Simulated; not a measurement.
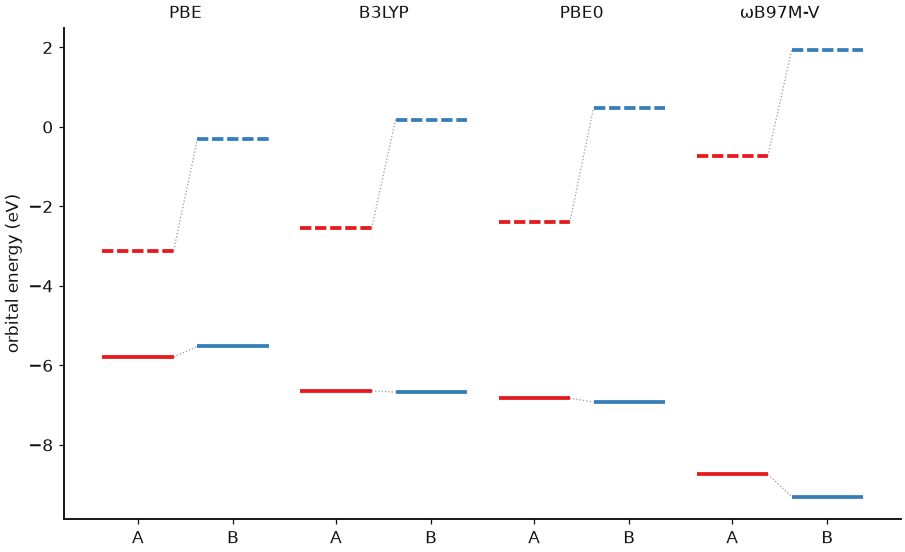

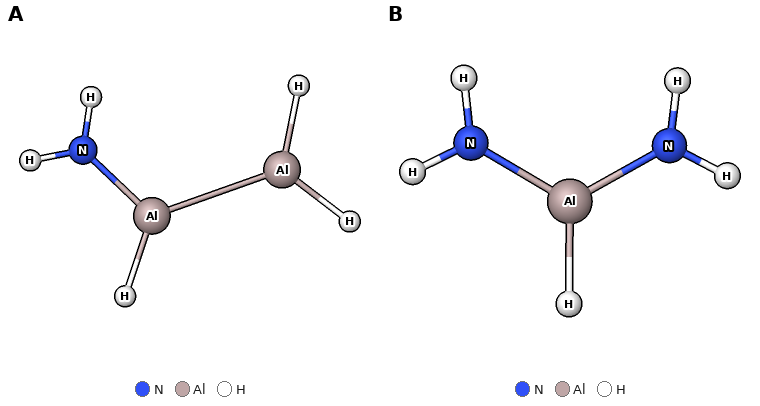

One change: A, Al₂NH₅ (SMILES [NH2][AlH][AlH2]), becomes B, AlN₂H₅ (SMILES [NH2][AlH][NH2]). AlH₂ on Al is replaced by NH₂. HOMO (solid) and LUMO (dashed) computed in def2-TZVPP at PBE0-D4/def2-TZVP geometries, both minima by their frequencies, gas phase. Empty levels above zero depend strongly on the basis.

> What does the change do to HOMO and LUMO?

PBE: the HOMO rises by 0.26 eV, the LUMO rises by 2.80 eV, and the separation goes from 2.68 to 5.22 eV. B3LYP: the HOMO falls by 0.03 eV, the LUMO rises by 2.73 eV, and the separation goes from 4.09 to 6.85 eV. PBE0: the HOMO falls by 0.10 eV, the LUMO rises by 2.88 eV, and the separation goes from 4.42 to 7.41 eV. ωB97M-V: the HOMO falls by 0.56 eV, the LUMO rises by 2.66 eV, and the separation goes from 8.01 to 11.24 eV.

> Do the functionals agree on the effect?

Not on every direction; the HOMO shift lies between −0.56 and 0.26 eV and the LUMO shift between 2.66 and 2.88 eV, while the separations themselves differ by up to 6.0 eV between functionals.
